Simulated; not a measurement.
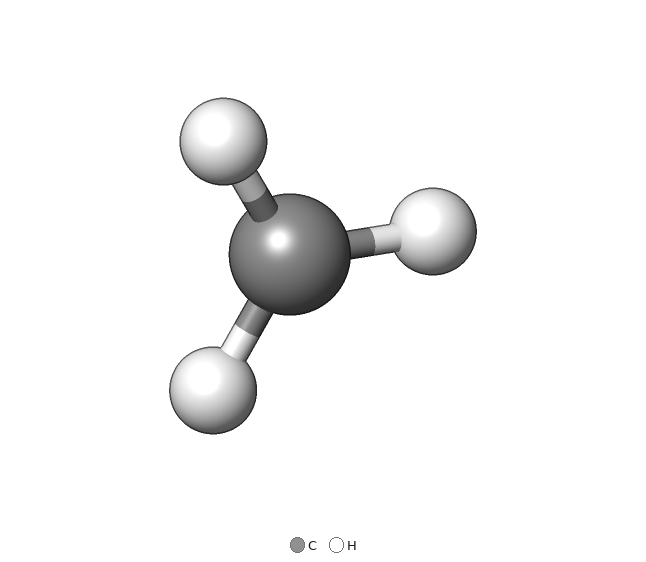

The species is neutral and a spin doublet. Computed geometry: PBE0-D4/def2-TZVP optimisation. Properties computed with UHF-CCSD(T), frozen core/def2-QZVPP.

What does the calculation give?

The species is CH3.
- ⟨S²⟩ of the determinant: 0.762
- T1 diagnostic: 0.009

Cost: the CCSD(T)/def2-QZVPP run behind this (4 atoms in its input) took 4.1 s of wall time on 4 threads (processor not recorded). The program was a development build.
